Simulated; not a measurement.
# One crystal, many levels of theory: WSSe/WSSe (multilayer of trigonal-prismatic sheets)

Wanted: a ladder of band gaps for WSSe/WSSe (multilayer of trigonal-prismatic sheets), cheapest first.

Calculated with an electronic-structure code; density functionals, hybrids and G0W0, plane waves, PAW.

## 1. The starting structure

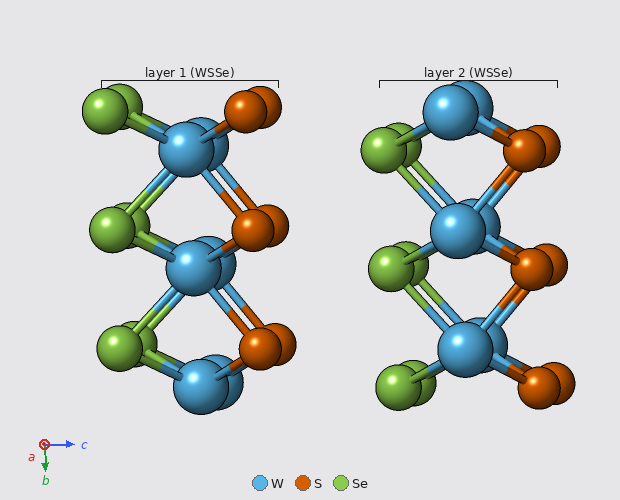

The starting structure, seen from the side, with the c axis across the page (tungsten blue, sulfur orange, selenium green). 2×3×1 cells are drawn.

The cell holds 6 atoms: 2 W, 2 S and 2 Se. Cell: a = 3.186 Å, b = 3.186 Å, c = 42.100 Å, α = 90.0°, β = 90.0°, γ = 120.0°. Regions: layer 1 (WSSe), 3 atoms (1 W, 1 S and 1 Se); layer 2 (WSSe), 3 atoms (1 W, 1 S and 1 Se). Vacuum lies along c.

The structure was relaxed with LDA. The runs that relaxed it are not among those shown. Spin-orbit coupling is left out unless a step names it. The Coulomb interaction is cut off across the vacuum.

## 2. LDA on the 9×9×1 mesh

Levels along a band path, at the cheap level, show where the edges lie and whether the meshes to come will hold them.

This step: DFT, LDA, plane waves, PAW; PAW set soft_1.

File input.yaml:

```yaml
crystal:
  lattice:
    - [3.1864579694, 0.0, 0.0]
    - [-1.5932289847, 2.7595535496, 0.0]
    - [0.0, 0.0, 42.1]
  atoms:
    - { symbol: W, position: [0.3333333333, 0.6666666667, 0.4279792488] }
    - { symbol: S, position: [0.6666666667, 0.3333333333, 0.4643097238] }
    - { symbol: Se, position: [0.6666666667, 0.3333333333, 0.3876517876] }
    - { symbol: W, position: [0.6666666667, 0.3333333333, 0.576093483] }
    - { symbol: S, position: [0.3333333333, 0.6666666667, 0.6123482124] }
    - { symbol: Se, position: [0.3333333333, 0.6666666667, 0.535689296] }
  periodic: [true, true, false]
kpoints:
  mp_grid: { grid: [9, 9, 1] }
  band_path:
    path:
      - [0, 0, 0]
      - [0.5, 0, 0]
      - [0.3333333333333, 0.3333333333333, 0]
      - [0, 0, 0]
    npoints: 10
hamiltonian:
  xc: lda
  pseudopotentials: { kind: paw, paw: { folder: soft_1 }, xc_functional: pbe }
scf:
  occupations: { method: fermi_dirac, width: 0.02 }
  n_extra_bands: 6
output:
  eigenvalues: true
  forces: true
  stress: true
  write_density: true
  write_potential: true
  elf: true
  volumetric_format: npy
```

Command:

```sh
$ dft run input.yaml --threads 3 --pin off --max-ram 92160MiB --backend cuda --events-out ev --progress --plain --runs-dir out --devices 1 --max-vram 13GiB
```

Numbers of over 12 decimals in the logs are rounded to 6 here.

The log of the run:

```text
scf.n_extra_bands = 6 over 36 filled bands (N_el = 72.0): the run solves 42 bands
GPUs: using 1 of 1 available (devices: 1).
Engine: dft, x86_64-unknown-linux-gnu
Pseudopotentials: kind: paw
Pseudopotential: W, paw, valence charge 14, recommended cutoff 420 eV (normal), soft_1/W.paw
Pseudopotential: S, paw, valence charge 6, recommended cutoff 420 eV (normal), soft_1/S.paw
Pseudopotential: Se, paw, valence charge 16, recommended cutoff 420 eV (normal), soft_1/Se.paw
Functional definition: SPW92
  exchange = slater_x
  correlation = pw_c
device memory: the entry about to start is reckoned to put 6.1 GiB on a device that reports 48.9 GiB free (of which the cap on the GPU budget leaves the run 13.0 GiB)
GPU FFT provider: cuFFT
GPU libraries: cuBLAS 13.8.2, cuFFT 12.4.0, cuSOLVER 12.3.4
Crystal: 6 atoms, lattice volume = 370.194 Å³
Basis set: ecut = 420 eV, 7281 PW (Γ)
Bands: 42, of which v1, the nominal top of the filled ones, is band 36 counted from 1 (35 counted from 0)
Symmetry: 6 space group operations
Space group: P3m1 (ITA 156), of the structure as read, at distance tolerance 7.2e-5 Å
k-points: 12 of 81 (time reversal used)
Non-local potential: W, projectors of the file, l = 0: 3, l = 1: 2, l = 2: 2, l = 3: 1
Non-local potential: S, projectors of the file, l = 0: 2, l = 1: 2, l = 2: 1
Non-local potential: Se, projectors of the file, l = 0: 2, l = 1: 2, l = 2: 3, l = 3: 1
PAW form: soft (Blöchl's): semilocal exchange-correlation on the pseudo side does not see the compensation charge
PAW frozen core: W, regenerated for the run's functional, and the local potential with it (the file was generated under x = pbe(κ = 0.804, μ = 0.219515), c = pbe(β = 0.066725))
PAW frozen core: S, regenerated for the run's functional, and the local potential with it (the file was generated under x = pbe(κ = 0.804, μ = 0.219515), c = pbe(β = 0.066725))
PAW frozen core: Se, regenerated for the run's functional, and the local potential with it (the file was generated under x = pbe(κ = 0.804, μ = 0.219515), c = pbe(β = 0.066725))
PAW one-centre angular grid: W, 590 points (default); XC on 64 Gauss nodes
PAW one-centre angular grid: S, 110 points (default); XC on 64 Gauss nodes
PAW one-centre angular grid: Se, 590 points (default); XC on 64 Gauss nodes
Initial density: superposition of atomic densities (neutral atoms: chi_scale 0, normalization atom)
Initial wavefunctions: pseudopotential atomic-orbital guess
GPU buffer pool allocated for 165888 grid points (all kernels)
GPU transforms: local potential and band sums: pruned to the plane-wave sphere, on 24×24×288
Functional: x = slater, c = lda
SCF iter   1: F=—  HF=-32772.269064 eV  |F-HF|=—  |Δ(HF+E_count)|=         —  Δρ=2.13e-2  dr2=3.02e0  ethr=3.10e-3  ⟨swp⟩=14.7  Hψ=3297  notcnv=0
preconditioner: auto → Resta (q_TF=auto, 2.077 Å⁻¹)  ε∞=2.9  [insulator: Δε(μ)=1.346 eV  Ē_g=8.505 eV  σ=0.020 eV  W_gap=1.00  n_scr=26 (ndim 8)  ℏωp=11.6 eV  f_vac=0.687  D(μ)=0.00/eV (n_scr^D=0)  ε∞_Penn≈2.9  vacuum switching on, ρ_ref=5.2e-3 e/Å³]
SCF iter   2: F=—  HF=-32771.596316 eV  |F-HF|=—  |Δ(HF+E_count)|=   6.73e-1  Δρ=1.10e-2  dr2=1.40e0  ethr=3.10e-3  ⟨swp⟩=4.1  Hψ=993  notcnv=0  defer=20
SCF iter   3: F=—  HF=-32771.562134 eV  |F-HF|=—  |Δ(HF+E_count)|=   3.42e-2  Δρ=7.05e-3  dr2=1.84e0  ethr=1.95e-3  ⟨swp⟩=4.2  Hψ=965  notcnv=0  defer=16
SCF iter   4: F=—  HF=-32771.394734 eV  |F-HF|=—  |Δ(HF+E_count)|=   1.67e-1  Δρ=2.24e-3  dr2=1.35e-2  ethr=1.95e-3  ⟨swp⟩=3.4  Hψ=842  notcnv=0  defer=17
SCF iter   5: F=—  HF=-32771.403425 eV  |F-HF|=—  |Δ(HF+E_count)|=   8.69e-3  Δρ=1.41e-3  dr2=2.29e-2  ethr=1.88e-5  ⟨swp⟩=4.4  Hψ=1363  notcnv=0  defer=17
SCF iter   6: F=—  HF=-32771.400468 eV  |F-HF|=—  |Δ(HF+E_count)|=   2.96e-3  Δρ=4.97e-4  dr2=3.06e-3  ethr=1.88e-5  ⟨swp⟩=3.9  Hψ=899  notcnv=0  defer=17
SCF iter   7: F=—  HF=-32771.400185 eV  |F-HF|=—  |Δ(HF+E_count)|=   2.83e-4  Δρ=2.31e-4  dr2=1.16e-3  ethr=4.24e-6  ⟨swp⟩=3.8  Hψ=1093  notcnv=0  defer=17
SCF iter   8: F=—  HF=-32771.399991 eV  |F-HF|=—  |Δ(HF+E_count)|=   1.93e-4  Δρ=9.98e-5  dr2=1.37e-4  ethr=1.60e-6  ⟨swp⟩=2.8  Hψ=822  notcnv=0  defer=17
SCF iter   9: F=—  HF=-32771.399828 eV  |F-HF|=—  |Δ(HF+E_count)|=   1.64e-4  Δρ=4.20e-5  dr2=8.57e-6  ethr=1.90e-7  ⟨swp⟩=3.2  Hψ=887  notcnv=0  defer=17
SCF iter  10: F=—  HF=-32771.400274 eV  |F-HF|=—  |Δ(HF+E_count)|=   4.46e-4  Δρ=9.34e-6  dr2=6.87e-7  ethr=1.19e-8  ⟨swp⟩=3.2  Hψ=1103  notcnv=0  defer=17
SCF iter  11: F=—  HF=-32771.400274 eV  |F-HF|=—  |Δ(HF+E_count)|=   5.54e-7  Δρ=3.39e-6  dr2=8.81e-8  ethr=1.39e-10  ⟨swp⟩=28.0  Hψ=6916  notcnv=0
SCF iter  12: F=-32771.400274 eV  HF=-32771.400274 eV  |F-HF|=2.69e-8  |Δ(HF+E_count)|=   6.74e-9  Δρ=1.77e-6  dr2=4.45e-8  ethr=1.22e-10  ⟨swp⟩=14.3  Hψ=5146  notcnv=0
SCF 1 converged in 12 iterations: F = -32771.400274 eV  dr2 = 4.45e-8
[...]
device memory: the entry about to start is reckoned to put 4.0 GiB on a device that reports 48.7 GiB free (of which the cap on the GPU budget leaves the run 13.0 GiB)
NSCF: frozen V_eff on 31 k-points
WARN: The output density's exchange-correlation potential varies sharply where the density is thin. Do not read a vacuum level from v_tot or v_xc, or from such a field of the output density. On a cell that repeats whose density bears no net charge and no dipole along the vacuum's axis use v_es (v_loc + v_h of the components); under efield.dipole_correction with no amplitude use v_es + v_field, which holds any externa [...]
SCF converged after 12 iterations
Free energy (F): -32771.400274 eV
Harris-Foulkes:  -32771.400274 eV  (|F-HF|=2.69e-8)
Internal energy: -32771.400274 eV  (E = F + TS)
E sigma→0 (E₀):  -32771.400274 eV
Fermi energy:    -4.712074 eV
--- Per-component energies (eV) ---
  E_band       = -2306.322509
  E_kinetic    = 1286.587651
  E_local      = -362372.662148  (includes V_loc(G=0)·N_el)
  E_nonlocal   = -668.185616
  E_hartree    = 180502.958541
  E_xc         = -880.981343
  E_vxc        = -814.388784  (∫ρ·V_xc dr)
  E_paw        = -21894.373613  (= ΣΔE_a)
  E_vpaw       = -743.544719  (= ΣTr[D̂ρ^β])
  E_aug_tail   = -0.000420  (compensation charges beyond the density's cutoff)
  E_ewald      = 171249.949060
  E_core_change = 5.307614  (= ΣΔE_core)
  E_smearing   = -0.000000  (= −TS)
  E_closure    = -0.000000  (closes the sum)
  Σ components = -32771.400274   (vs F -32771.400274, Δ=0.00e0)
--- Forces (eV/Å), atoms counted from 1 ---
  atom   1  W      0.00000000     0.00000000    -0.00066138
  atom   2  S      0.00000000    -0.00000000     0.00089555
  atom   3  Se    -0.00000000    -0.00000000    -0.00005043
  atom   4  W     -0.00000000    -0.00000000    -0.00071425
  atom   5  S     -0.00000000    -0.00000000     0.00072574
  atom   6  Se     0.00000000     0.00000000    -0.00030803
  max |Σ_I F_I| component: 1.13e-4 eV/Å
--- 2D stress c σ (N/m, compression-positive) ---
       -0.005790       0.000000       0.000000
        0.000000      -0.005790       0.000000
        0.000000       0.000000       0.000000
  P = ½ c Tr σ = -0.0058 N/m
--- Band table (eV; the first three rows and the last of 12) ---
  k-point 0: bands = [... 32 lower, -6.5852, -6.5852, -5.9527, -5.2509, -2.9028, -2.9028, -2.5997, -2.5997, ... 2 higher]
  k-point 1: bands = [... 32 lower, -6.8500, -6.6955, -5.9605, -5.4788, -3.2869, -3.0351, -2.8986, -2.5864, ... 2 higher]
  k-point 2: bands = [... 32 lower, -7.0094, -6.9799, -6.5744, -6.0574, -3.8940, -3.2732, -3.2398, -2.6699, ... 2 higher]
  k-point 11: bands = [... 32 lower, -8.2185, -7.7004, -5.9971, -5.3879, -4.1004, -3.4914, -3.0777, -2.1641, ... 2 higher]
```

Wall time 7.5 s (1 × NVIDIA H100 80GB HBM3 (shared by 6 runs) with 3 threads of AMD EPYC 7R13 (Zen 3), shared host); peak memory 1.1 GiB; 13 s of CPU time.

Reading the cycles: dr2 is the Hartree energy of the density residual (eV), the measure of convergence; HF is the Harris–Foulkes estimate of the energy, which meets the free energy F at convergence.

Numbers from this step:

| Quantity | Value |
| --- | --- |
| filled bands | 36 |
| gap | 1.039 eV |
| valence top at | Γ |
| conduction bottom at | k = (0.167, 0.167, 0.000) |
| least direct gap | 1.287 eV |
| cell height | 42.1 Å |
| thickness between outer atoms | 9.460 Å |
| ionisation potential (top face) | 5.906 eV |
| electron affinity (top face) | 4.867 eV |

The gap is indirect, with the least direct gap 0.25 eV higher.

## 3. LDA+SOC on the 9×9×1 mesh

The many-body steps leave out spin-orbit coupling, so its effect is taken from a two-component run, with twice the bands.

This step: DFT, LDA with spin-orbit coupling, plane waves, PAW; PAW set soft_1.

Edit input.yaml of step 2 so:

```diff
@@ -17,13 +17,16 @@
     path:
-      - [0, 0, 0]
-      - [0.5, 0, 0]
-      - [0.3333333333333, 0.3333333333333, 0]
-      - [0, 0, 0]
-    npoints: 10
+      - [0.0, 0.0, 0.0]
+      - [0.5, 0.0, 0.0]
+      - [0.3333333333, 0.3333333333, 0.0]
+      - [0.1666666667, 0.1666666667, 0.0]
+    npoints: 1
 hamiltonian:
   xc: lda
-  pseudopotentials: { kind: paw, paw: { folder: soft_1 }, xc_functional: pbe }
+  pseudopotentials: { kind: paw_fr, paw: { folder: soft_1 }, xc_functional: pbe }
 scf:
   occupations: { method: fermi_dirac, width: 0.02 }
-  n_extra_bands: 6
+  n_extra_bands: 12
+magnetization:
+  noncollinear: true
+  spin_orbit: true
 output:
@@ -32,5 +35 @@
   stress: true
-  write_density: true
-  write_potential: true
-  elf: true
-  volumetric_format: npy
```

The log of the run:

```text
[...]
GPUs: using 1 of 1 available (devices: 1).
[...]
non-collinear run that drives no moment, with spin-orbit: no starting moment large enough to seed its density (crystal.atoms[].spin), no starting occupations that ask for one, no magnetisation constraint and no magnetic field, so the semilocal B_xc is pinned to zero
[...]
GPU FFT provider: cuFFT
GPU libraries: cuBLAS 13.8.2, cuFFT 12.4.0, cuSOLVER 12.3.4
Crystal: 6 atoms, lattice volume = 370.194 Å³
Basis set: ecut = 420 eV, 7281 PW (Γ)
Bands: 84, of which v1, the nominal top of the filled ones, is band 72 counted from 1 (71 counted from 0)
Symmetry: 6 space group operations + 6 with time reversal
[...]
k-points: 12 of 81 (time reversal used)
Projection manifold: j_resolved (fully-relativistic pseudo-atomic orbitals)
[...]
atom   4  W     -0.00000000    -0.00000000     0.00756495
  atom   5  S      0.00000000     0.00000000     0.00264807
  atom   6  Se     0.00000000     0.00000000    -0.01177487
  max |Σ_I F_I| component: 1.63e-5 eV/Å
--- 2D stress c σ (N/m, compression-positive) ---
       -0.042933       0.000000       0.000000
       -0.000000      -0.042933       0.000000
        0.000000       0.000000       0.000000
  P = ½ c Tr σ = -0.0429 N/m
--- Band table (eV; the first three rows and the last of 12) ---
  k-point 0: bands = [... 68 lower, -5.9205, -5.9205, -5.2036, -5.2036, -2.9825, -2.9825, -2.8795, -2.8795, ... 8 higher]
  k-point 1: bands = [... 68 lower, -5.9721, -5.9251, -5.4521, -5.4273, -3.3474, -3.2871, -3.0838, -2.9835, ... 8 higher]
  k-point 2: bands = [... 68 lower, -6.5565, -6.5354, -6.0457, -6.0103, -3.9827, -3.8140, -3.3011, -3.2993, ... 8 higher]
  k-point 11: bands = [... 68 lower, -6.1973, -5.7857, -5.5725, -5.1669, -4.1459, -4.1030, -3.5428, -3.4938, ... 8 higher]
  ° read free of the cell's end (the report's vacuum.weakly_bound_levels)
[key lines of the parts left out:]
SCF converged after 12 iterations
Magnetization: |M| = 0.0000 μB,  M = (+0.0000, +0.0000, +0.0000) μB
Free energy (F): -32818.996867 eV
Fermi energy:    -4.707507 eV
```

The job ended after 10 s (1 × NVIDIA H100 80GB HBM3 (shared by 6 runs) with 3 threads; peak memory 1.1 GiB; 13 s of CPU time).

Numbers from this step:

- gap: 0.8696 eV
- valence top at: K
- conduction bottom at: k = (0.167, 0.167, 0.000)
- least direct gap: 1.021 eV
- cell height: 42.1 Å
- thickness between outer atoms: 9.460 Å
- ionisation potential (top face): 5.824 eV
- electron affinity (top face): 4.954 eV

The gap stands −0.17 eV against LDA, and the valence top moves to (0.333, 0.333, 0.000).

## 4. HSE06 on the 9×9×1 mesh

HSE06 mixes in a quarter of exact exchange at short range. Exchange couples all pairs of k points, which makes a full band path dear, so levels are read on the mesh and at chosen points.

This step: DFT, HSE06, plane waves, PAW; PAW set soft_1.

input.yaml, the sections that differ from step 3:

```yaml
hamiltonian:
  xc: hse06
  pseudopotentials: { kind: paw, paw: { folder: soft_1 } }
scf:
  occupations: { method: fixed }
  n_extra_bands: 6
output:
  eigenvalues: true
  write_density: true
  write_potential: true
  elf: true
  volumetric_format: npy
# crystal, kpoints: as in step 3
# magnetization: removed
```

The log of the run:

```text
[...]
GPUs: using 1 of 1 available (devices: 1).
[...]
davidson cushion auto → on  (no smearing: the cushion is to keep the highest requested band from converging to the state above it; pin scf.eigensolver.cushion to override)
[...]
GPU FFT provider: cuFFT
GPU libraries: cuBLAS 13.8.2, cuFFT 12.4.0, cuSOLVER 12.3.4
Crystal: 6 atoms, lattice volume = 370.194 Å³
Basis set: ecut = 420 eV, 7281 PW (Γ)
[...]
k-point 0: bands = [... 32 lower, -6.8533, -6.8533, -6.1737, -5.3679, -2.3740, -2.3740, -2.0767, -2.0767, ... 2 higher]
  k-point 1: bands = [... 32 lower, -7.1500, -7.0107, -6.2307, -5.6234, -2.7871, -2.4838, -2.4100, -2.0129, ... 2 higher]
  k-point 2: bands = [... 32 lower, -7.3710, -7.3705, -6.9054, -6.2863, -3.4337, -2.8156, -2.6852, -2.0997, ... 2 higher]
  k-point 11: bands = [... 32 lower, -8.8290, -8.2409, -6.1602, -5.4622, -3.7505, -3.0525, -2.4816, -1.4814, ... 2 higher]
  the weakly bound empty levels are not read free of the cell's end (exact_exchange)
[key lines of the parts left out:]
Free energy (F): -33524.033290 eV
Fermi energy:    -5.367941 eV
```

Run time: 41 s. Hardware: 1 × NVIDIA H100 80GB HBM3 (shared by 6 runs) with 3 threads; peak memory 2.1 GiB; 74 s of CPU time.

Numbers from this step:

```
gap                             : 1.578 eV
valence top at                  : Γ
conduction bottom at            : k = (0.167, 0.167, 0.000)
least direct gap                : 1.712 eV
ionisation potential (top face) : 6.092 eV
electron affinity (top face)    : 4.513 eV
```

The gap stands +0.54 eV against LDA.

## 5. G0W0@LDA, 9×9×1 mesh, 492 empty bands, screening to 70 eV, PAW set soft_1 files

G0W0 replaces the xc potential by the self-energy, built once from these orbitals. Only a window of levels is corrected, while the sums run over the empty bands that the input names. This step takes PAW set soft_1 files.

This step: G0W0 on LDA, plane waves, PAW; PAW set soft_1.

File input.yaml:

```yaml
crystal:
  lattice:
    - [3.1864579694, 0.0, 0.0]
    - [-1.5932289847, 2.7595535496, 0.0]
    - [0.0, 0.0, 42.1]
  atoms:
    - { symbol: W, position: [0.3333333333, 0.6666666667, 0.4279792488] }
    - { symbol: S, position: [0.6666666667, 0.3333333333, 0.4643097238] }
    - { symbol: Se, position: [0.6666666667, 0.3333333333, 0.3876517876] }
    - { symbol: W, position: [0.6666666667, 0.3333333333, 0.576093483] }
    - { symbol: S, position: [0.3333333333, 0.6666666667, 0.6123482124] }
    - { symbol: Se, position: [0.3333333333, 0.6666666667, 0.535689296] }
  periodic: [true, true, false]
kpoints:
  mp_grid: { grid: [9, 9, 1] }
hamiltonian:
  xc: lda
  pseudopotentials: { kind: paw, paw: { folder: soft_1 }, xc_functional: pbe }
scf:
  occupations: { method: fixed }
  convergence: { dr2_threshold: 1.0e-10 }
gw:
  n_empty_bands: 492
  ecut_chi: 70.0
  qp_bands: [v2, c2]
  qp_kpoints: band_edges
  screening: { model: contour_deformation }
```

The log of the run:

```text
GPUs: using 1 of 1 available (devices: 1).
[...]
GPU FFT provider: cuFFT
GPU libraries: cuBLAS 13.8.2, cuFFT 12.4.0, cuSOLVER 12.3.4
Crystal: 6 atoms, lattice volume = 370.194 Å³
Basis set: ecut = 420 eV, 7281 PW (Γ)
Bands: 44, of which v1, the nominal top of the filled ones, is band 36 counted from 1 (35 counted from 0)
[... 1 set-up line as in the run before ...]
[...]
k-points: 12 of 81 (time reversal used)
[...]
1    38     -3.0348   -13.8925    -4.0155   -18.7339  0.7486    -2.1919    -2.2088  root
[...]
11    35     -5.9967   -18.5786     0.4978   -18.2555  0.7505    -5.8225    -5.8221  root
    11    36     -5.3876   -18.5652     0.4714   -18.2769  0.7507    -5.2049    -5.2045  root
    11    37     -4.1001   -15.7714    -3.6162   -20.2311  0.7491    -3.2418    -3.2566  root
    11    38     -3.4912   -15.7644    -3.6199   -20.2332  0.7484    -2.6275    -2.6423  root
[key lines of the parts left out:]
SCF converged after 18 iterations
Free energy (F): -32771.400274 eV
Fermi energy:    -5.250675 eV
```

Run time: 76 s. Hardware: 1 × NVIDIA H100 80GB HBM3 (shared by 6 runs) with 3 threads; peak memory 2.6 GiB.

This step gave:

| Property | Result |
| --- | --- |
| bands summed | 528 |
| plane waves in the screening matrix | 489 |
| G0W0 gap on the mesh | 1.714 eV |
| k of the valence top | 0, 0, 0 |
| k of the conduction bottom | 0.1111, 0.2222, 0 |
| starting gap on the mesh | 1.129 eV |
| least direct G0W0 gap on the computed points | 1.948 eV |

The gap on the mesh goes from 1.13 eV to 1.71 eV, a correction of +0.59 eV. Between the two edge states, bare exchange in place of the xc potential would open the gap by 4.81 eV, and correlation takes back 4.22 eV. The start differs from the 1.04 eV found before because this mesh misses an edge.

## 6. Gap and cost by level

Times are wall times on 1 × NVIDIA H100 80GB HBM3 (shared by 6 runs) with 3 threads of AMD EPYC 7R13 (Zen 3), shared host, good to a factor of about two. G0W0 rows are gaps on the mesh, lowered by the amount that the mesh misses the start's edges, a rough step that assumes the same correction there, and left as they are where G0W0 moved an edge. Each GW time includes its own self-consistent start, and the row with a band path holds that path's cost.

| level | mesh | empty bands, cutoff | gap (eV) | least direct gap (eV) | time |
| --- | --- | --- | --- | --- | --- |
| LDA | 9×9×1 | - | 1.04 | 1.29 | 7.5 s |
| LDA+SOC | 9×9×1 | - | 0.87 | 1.02 | 10 s |
| HSE06 | 9×9×1 | - | 1.58 | 1.71 | 41 s |
| G0W0@LDA | 9×9×1 | 492, 70 eV | 1.62 | - | 76 s |

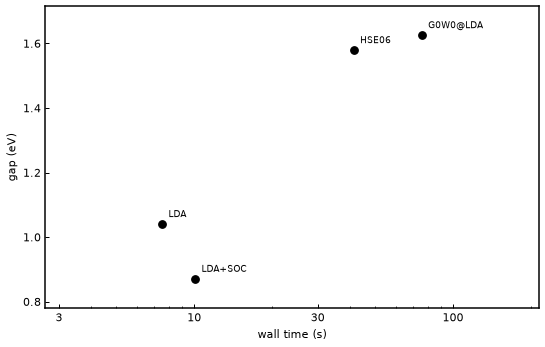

Gap against wall time for each level.

## 7. What came out

```yaml
lda: 1.04 eV
lda_soc: 0.87 eV
hse06: 1.58 eV
g0w0_lda: 1.62 eV (528 bands)
how_g0w0_is_read: gap on the mesh, lowered by the amount that the mesh misses the start's edges, a rough step that assumes the same correction there
known_limits: not at the basis limit; coarse mesh for a sheet; no spin-orbit coupling
```

**Reading.** The lowest rung within 0.25 eV of G0W0@LDA is HSE06 (1.58 eV). Of the functionals, HSE06 lies nearest G0W0@LDA (−0.05 eV). Spin-orbit coupling changes the LDA gap by −0.17 eV; only rows marked SOC hold it. Bands and cutoff are finite, so the gap is not at the basis limit. The miss can reach some tenths of an eV and take either sign; the mesh is an error of its own. The mesh in the plane is coarse for a sheet; gap and any exciton binding can still move on denser ones.

[Paths, hosts, dates, memory and timing lines, banners, echoed tables and standing remarks are left out of the program output.]

[Logs are printed without paths, hosts, clocks, repeated set-up lines and the standing remarks that a program may print on its own settings, such as how far it seeks lower states.]

[Runs of the session that timed out or met a known fault of the program may be left out.]

[Cells called generated may have been cut or substituted from an entry of the Crystallography Open Database or the Materials Project.]

[Hosts, paths, dates, database ids (printed as entryN), source tags and the programs' standing remarks are cut or masked in the printed files.]
